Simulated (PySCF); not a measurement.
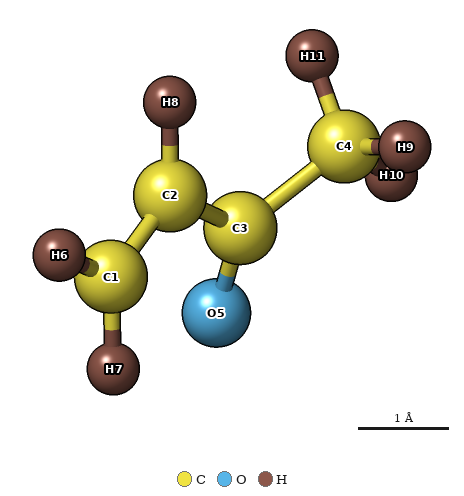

**Figure 1.** The structure as given in the input (ball-and-stick view, seen at a tilt; atoms are numbered from 1 in the order of the input).

Geometry relaxation, with input and output: C$_{4}$H$_{6}$O

System: C$_{4}$H$_{6}$O.
Method: PBE0-D3(BJ)/def2-SVP geometry optimisation from a GFN2-xTB Hessian, gas phase (PySCF 2.14.0).

### Input file
```
{"job": {"kind": "geom", "xc": "PBE0", "basis": "def2-SVP", "d3": "d3bj", "grid": 1, "maxiter": 40}, "charge": 0, "multiplicity": 1}
C      1.990069     0.004170    -0.472513
C      0.755208    -0.405840    -0.213076
C     -0.350855     0.557634    -0.001666
C     -1.456489     0.046263     0.887810
O     -0.364780     1.659212    -0.499482
H      2.809233    -0.676780    -0.630426
H      2.204635     1.059381    -0.532596
H      0.505932    -1.455416    -0.145695
H     -1.050113    -0.204098     1.866100
H     -2.232087     0.799379     0.996303
H     -1.882449    -0.857973     0.456947
```

The first line tells a small driver script what to run in PySCF; the rest is the geometry in Å.

Command:
```bash
OMP_NUM_THREADS=1 python <driver script> task.json out
```

### Log
```
step      E/eV     max force
  0     -6280.26276   0.6074
  1     -6280.32538   0.4105
  2     -6280.33398   0.5197
  3     -6280.33988   0.3065
  4     -6280.33727   0.6693
  5     -6280.34635   0.3049
  6     -6280.34865   0.3393
  7     -6280.35082   0.0975
  8     -6280.35201   0.0266
  9     -6280.35259   0.0397
 10     -6280.35269   0.0697
 11     -6280.35282   0.0368
 12     -6280.35286   0.0206
```

### Trajectory as extended XYZ (Å, eV, eV/Å), 13 frames, from step=0 to step=12
```
11
Properties=species:S:1:pos:R:3:forces:R:3 step=0 energy=-6280.26276
C     1.9901    0.0042   -0.4725   -0.0170  -0.0040  -0.0530
C     0.7552   -0.4058   -0.2131   -0.0600   0.2270  -0.1580
C    -0.3509    0.5576   -0.0017   -0.3650  -0.0170   0.0840
C    -1.4565    0.0463    0.8878    0.1490   0.3820  -0.3250
O    -0.3648    1.6592   -0.4995    0.1150   0.1050   0.0930
H     2.8092   -0.6768   -0.6304    0.4210  -0.4350  -0.0500
H     2.2046    1.0594   -0.5326    0.0710   0.5970  -0.0560
H     0.5059   -1.4554   -0.1457   -0.0180  -0.5390   0.1470
H    -1.0501   -0.2041    1.8661    0.1420  -0.1780   0.4030
H    -2.2321    0.7994    0.9963   -0.2610   0.2760   0.0240
H    -1.8824   -0.8580    0.4569   -0.1780  -0.4150  -0.1070
11
Properties=species:S:1:pos:R:3:forces:R:3 step=1 energy=-6280.32538
C     1.9942    0.0090   -0.5242   -0.0940   0.0500  -0.0360
C     0.7756   -0.4138   -0.1780    0.1060  -0.0600  -0.0160
C    -0.3320    0.5551    0.0451   -0.0810   0.3790  -0.0790
C    -1.4888    0.0421    0.8650    0.0570   0.1130  -0.0750
O    -0.2836    1.6931   -0.3780   -0.0310  -0.3610   0.1930
H     2.8280   -0.6752   -0.6686    0.1120  -0.1240  -0.0170
H     2.1752    1.0781   -0.6692   -0.0370   0.0240  -0.0120
H     0.5631   -1.4764   -0.0108    0.0670   0.0380   0.0290
H    -1.1276   -0.2447    1.8644    0.0020  -0.0370   0.0490
H    -2.2557    0.8162    0.9600   -0.0680   0.0810   0.0040
H    -1.9202   -0.8575    0.4061   -0.0340  -0.1030  -0.0410
11
Properties=species:S:1:pos:R:3:forces:R:3 step=2 energy=-6280.33398
C     1.9992    0.0109   -0.5670   -0.5020   0.0250   0.1320
C     0.8014   -0.4087   -0.1178    0.4990  -0.0210  -0.1200
C    -0.3099    0.5630    0.0953   -0.1180   0.2310  -0.0560
C    -1.5112    0.0363    0.8498    0.1270  -0.0060   0.0180
O    -0.2408    1.7089   -0.3018   -0.0640  -0.3400   0.1770
H     2.8331   -0.6765   -0.7151    0.0490  -0.0550  -0.0090
H     2.1581    1.0792   -0.7932   -0.1200  -0.2990   0.0700
H     0.6107   -1.4686    0.1312    0.1410   0.3290  -0.0810
H    -1.1994   -0.3133    1.8541   -0.0600   0.0530  -0.1790
H    -2.2636    0.8271    0.9491   -0.0150   0.0170   0.0120
H    -1.9493   -0.8324    0.3271    0.0630   0.0650   0.0360
11
Properties=species:S:1:pos:R:3:forces:R:3 step=3 energy=-6280.33988
C     1.9996    0.0022   -0.5776   -0.1300  -0.1570   0.0690
C     0.8042   -0.4066   -0.1328    0.1040   0.1640  -0.0130
C    -0.3064    0.5695    0.1174    0.0370   0.1730  -0.1090
C    -1.5172    0.0380    0.8489   -0.0050   0.0310   0.0280
O    -0.2258    1.7274   -0.2374    0.0000  -0.2820   0.1200
H     2.8253   -0.6981   -0.7557   -0.1280   0.1060   0.0270
H     2.1658    1.0669   -0.7636    0.0000   0.0340  -0.0400
H     0.6170   -1.4633    0.0778   -0.0220  -0.0460   0.0310
H    -1.2327   -0.2232    1.8863   -0.0330   0.0200  -0.1300
H    -2.3126    0.8008    0.8718    0.1550  -0.1190  -0.0160
H    -1.8888   -0.8878    0.3765    0.0210   0.0760   0.0320
11
Properties=species:S:1:pos:R:3:forces:R:3 step=4 energy=-6280.33727
C     1.9945    0.0100   -0.5588    0.2980   0.0990  -0.1520
C     0.8068   -0.4087   -0.1281   -0.2770  -0.1820   0.1840
C    -0.3194    0.5566    0.0863    0.1120  -0.5550   0.1220
C    -1.5074    0.0426    0.8477   -0.1550  -0.1710   0.0860
O    -0.2619    1.6914   -0.3086    0.0890   0.6240  -0.2250
H     2.8354   -0.6804   -0.6987   -0.0950   0.1300   0.0060
H     2.1388    1.0759   -0.7800    0.0100  -0.1260   0.0030
H     0.6382   -1.4662    0.1174   -0.0130   0.1170  -0.0100
H    -1.1872   -0.3219    1.8391   -0.0280   0.0330  -0.0280
H    -2.2451    0.8479    0.9637    0.0140  -0.0690   0.0010
H    -1.9644   -0.8213    0.3318    0.0460   0.1000   0.0140
11
Properties=species:S:1:pos:R:3:forces:R:3 step=5 energy=-6280.34635
C     1.9900    0.0022   -0.5801   -0.0770   0.0500  -0.0210
C     0.8062   -0.4058   -0.1117    0.0770   0.0310   0.0080
C    -0.3008    0.5707    0.1210   -0.0020   0.2170  -0.0390
C    -1.5149    0.0349    0.8392    0.0830   0.0730  -0.0830
O    -0.2109    1.7306   -0.2256   -0.0480  -0.2860   0.0940
H     2.8193   -0.6888   -0.7455    0.0170  -0.0210   0.0000
H     2.1403    1.0640   -0.8108   -0.0310  -0.0810   0.0200
H     0.6244   -1.4578    0.1371    0.0210   0.0410  -0.0050
H    -1.2298   -0.2656    1.8589    0.0140  -0.0340   0.0650
H    -2.2915    0.8049    0.8913   -0.0410   0.0520  -0.0040
H    -1.9040   -0.8633    0.3380   -0.0140  -0.0430  -0.0340
11
Properties=species:S:1:pos:R:3:forces:R:3 step=6 energy=-6280.34865
C     1.9886    0.0042   -0.5928   -0.1860   0.0090   0.0710
C     0.8206   -0.4007   -0.0774    0.1960  -0.0330  -0.0650
C    -0.2938    0.5699    0.1372   -0.0360  -0.2780   0.0840
C    -1.5180    0.0357    0.8338    0.0160  -0.1190   0.0440
O    -0.2103    1.7191   -0.2216    0.0170   0.3280  -0.0850
H     2.8191   -0.6849   -0.7579    0.0290  -0.0220   0.0000
H     2.1242    1.0609   -0.8576   -0.0460  -0.1100   0.0200
H     0.6524   -1.4485    0.2062    0.0490   0.1110  -0.0300
H    -1.2502   -0.3236    1.8434   -0.0150   0.0230  -0.0670
H    -2.2737    0.8239    0.9104   -0.0560   0.0450   0.0130
H    -1.9307   -0.8301    0.2881    0.0320   0.0460   0.0150
11
Properties=species:S:1:pos:R:3:forces:R:3 step=7 energy=-6280.35082
C     1.9855    0.0017   -0.5962   -0.0170   0.0460  -0.0210
C     0.8219   -0.4002   -0.0771    0.0220  -0.0510   0.0250
C    -0.2917    0.5719    0.1424    0.0090  -0.0780   0.0370
C    -1.5189    0.0344    0.8301   -0.0180  -0.0450   0.0150
O    -0.2016    1.7284   -0.2002    0.0030   0.0910  -0.0350
H     2.8172   -0.6878   -0.7589    0.0060   0.0050  -0.0030
H     2.1148    1.0562   -0.8700   -0.0180  -0.0880   0.0210
H     0.6582   -1.4457    0.2137    0.0220   0.0810  -0.0240
H    -1.2551   -0.3185    1.8416   -0.0060   0.0070  -0.0250
H    -2.2792    0.8209    0.9005   -0.0190   0.0040   0.0070
H    -1.9228   -0.8353    0.2858    0.0160   0.0270   0.0030
11
Properties=species:S:1:pos:R:3:forces:R:3 step=8 energy=-6280.35201
C     1.9827   -0.0011   -0.6047   -0.0200   0.0060   0.0080
C     0.8271   -0.3962   -0.0630    0.0210  -0.0010  -0.0090
C    -0.2868    0.5762    0.1549    0.0110   0.0150   0.0120
C    -1.5220    0.0327    0.8252    0.0040   0.0000  -0.0130
O    -0.1915    1.7366   -0.1775   -0.0130  -0.0200  -0.0040
H     2.8132   -0.6915   -0.7705    0.0000   0.0010  -0.0020
H     2.1070    1.0485   -0.8923   -0.0080  -0.0250   0.0040
H     0.6680   -1.4372    0.2392    0.0080   0.0190  -0.0030
H    -1.2671   -0.3244    1.8364   -0.0050  -0.0100   0.0070
H    -2.2857    0.8166    0.8929   -0.0060   0.0000   0.0010
H    -1.9166   -0.8343    0.2710    0.0080   0.0140   0.0000
11
Properties=species:S:1:pos:R:3:forces:R:3 step=9 energy=-6280.35259
C     1.9803   -0.0028   -0.6107    0.0000   0.0170  -0.0090
C     0.8335   -0.3920   -0.0479    0.0010  -0.0120   0.0070
C    -0.2824    0.5793    0.1652   -0.0030  -0.0180   0.0100
C    -1.5233    0.0322    0.8216   -0.0050  -0.0310   0.0220
O    -0.1879    1.7393   -0.1670    0.0000   0.0160  -0.0140
H     2.8108   -0.6932   -0.7765    0.0000   0.0000   0.0010
H     2.0967    1.0417   -0.9190   -0.0040  -0.0210   0.0090
H     0.6814   -1.4285    0.2729    0.0050   0.0180  -0.0060
H    -1.2780   -0.3475    1.8283   -0.0120   0.0080  -0.0370
H    -2.2836    0.8191    0.8981    0.0050  -0.0100   0.0000
H    -1.9193   -0.8217    0.2467    0.0140   0.0310   0.0170
11
Properties=species:S:1:pos:R:3:forces:R:3 step=10 energy=-6280.35269
C     1.9798   -0.0029   -0.6111    0.0170  -0.0210   0.0080
C     0.8354   -0.3904   -0.0433   -0.0160  -0.0040  -0.0010
C    -0.2825    0.5794    0.1658    0.0010  -0.0480   0.0100
C    -1.5229    0.0325    0.8216   -0.0110  -0.0160   0.0240
O    -0.1908    1.7373   -0.1725    0.0080   0.0650  -0.0240
H     2.8103   -0.6933   -0.7762    0.0010   0.0010   0.0010
H     2.0944    1.0393   -0.9217    0.0040   0.0350  -0.0150
H     0.6856   -1.4253    0.2805   -0.0030  -0.0150   0.0090
H    -1.2776   -0.3579    1.8235   -0.0090   0.0040  -0.0150
H    -2.2806    0.8212    0.9055    0.0050  -0.0090   0.0010
H    -1.9228   -0.8138    0.2397    0.0030   0.0090   0.0040
11
Properties=species:S:1:pos:R:3:forces:R:3 step=11 energy=-6280.35282
C     1.9795   -0.0030   -0.6123   -0.0070  -0.0100   0.0130
C     0.8373   -0.3895   -0.0380    0.0060   0.0000  -0.0140
C    -0.2820    0.5796    0.1670    0.0040  -0.0280   0.0050
C    -1.5233    0.0322    0.8212   -0.0070  -0.0090   0.0130
O    -0.1910    1.7371   -0.1745    0.0010   0.0340  -0.0140
H     2.8110   -0.6930   -0.7749    0.0010   0.0030   0.0000
H     2.0911    1.0381   -0.9311    0.0000   0.0030  -0.0030
H     0.6902   -1.4229    0.2930    0.0020   0.0030   0.0030
H    -1.2789   -0.3704    1.8181   -0.0070   0.0040  -0.0100
H    -2.2775    0.8233    0.9132    0.0040  -0.0080   0.0030
H    -1.9280   -0.8056    0.2301    0.0030   0.0070   0.0050
11
Properties=species:S:1:pos:R:3:forces:R:3 step=12 energy=-6280.35286
C     1.9802   -0.0029   -0.6102    0.0100   0.0150  -0.0100
C     0.8370   -0.3893   -0.0388   -0.0090  -0.0110   0.0060
C    -0.2830    0.5793    0.1640   -0.0020   0.0000  -0.0020
C    -1.5227    0.0324    0.8224    0.0010  -0.0030   0.0010
O    -0.1946    1.7356   -0.1834   -0.0010  -0.0010  -0.0020
H     2.8127   -0.6922   -0.7702    0.0020   0.0010   0.0020
H     2.0913    1.0380   -0.9314   -0.0010  -0.0120   0.0050
H     0.6902   -1.4223    0.2945    0.0020   0.0090  -0.0010
H    -1.2761   -0.3779    1.8152   -0.0010   0.0010  -0.0020
H    -2.2741    0.8248    0.9226   -0.0010   0.0000   0.0010
H    -1.9327   -0.7995    0.2270    0.0000   0.0010   0.0030
```

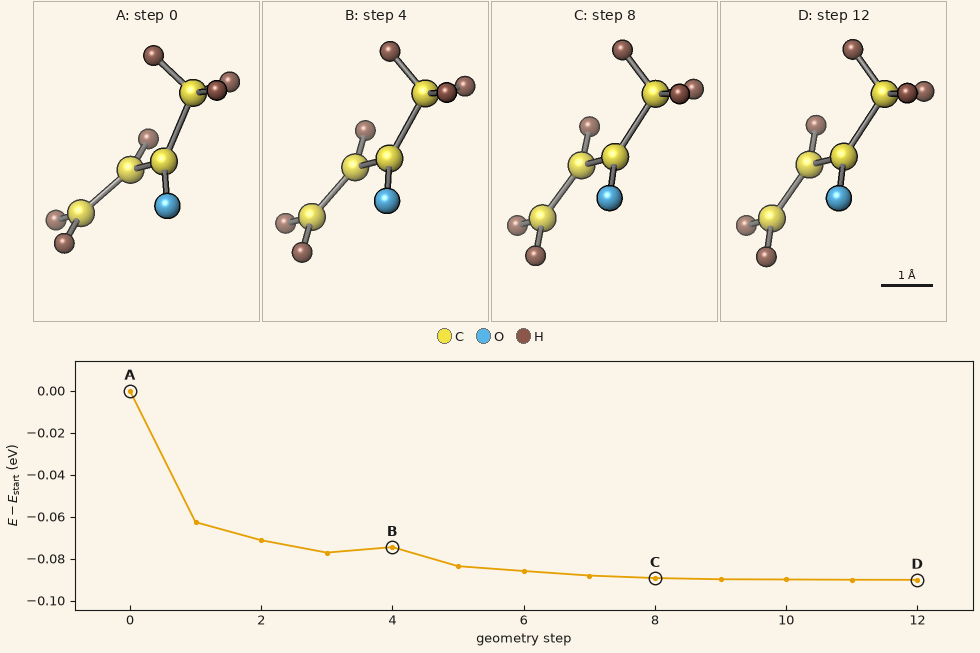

**Figure 2.** Frames of the relaxation (ball-and-stick view, seen at a tilt) above the curves, on which the letters mark them (steps are counted from 0).

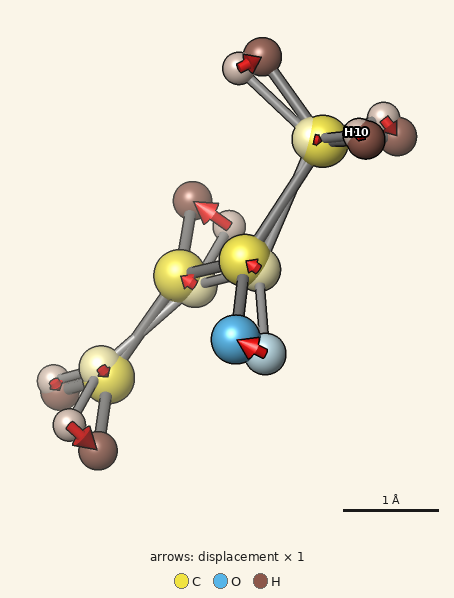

**Figure 3.** Start (faint) and end (solid) with the displacements as red arrows, at true length (ball-and-stick view, seen at a tilt). The two geometries are laid on each other by the best rigid fit. Over 12 geometry steps the energy falls by 0.090 eV. The largest force component goes from 0.6 to 0.015 eV/Å. The largest move after the best rigid fit is that of H8, 0.48 Å. By element the largest moves are H 0.48 Å, O 0.36 Å, C 0.19 Å. Distances before and after: C1–H6 1.077 → 1.093 Å, C2–H8 1.081 → 1.095 Å, C2–C3 1.482 → 1.495 Å, C4–H10 1.087 → 1.097 Å. (Atoms are counted from 1 in the order of the input.)

### Results in brief

```json
{"quantity": "outcome", "value": "converged"}
{"quantity": "total energy", "value": "−230.798712 hartree"}
{"quantity": "hardware", "value": "1 CPU thread, shared host"}
{"quantity": "wall time", "value": "33 s"}
{"quantity": "peak memory", "value": "0.39 GiB"}
```

Hardware used: one thread of Arm Neoverse V2. The machine was shared with other jobs.
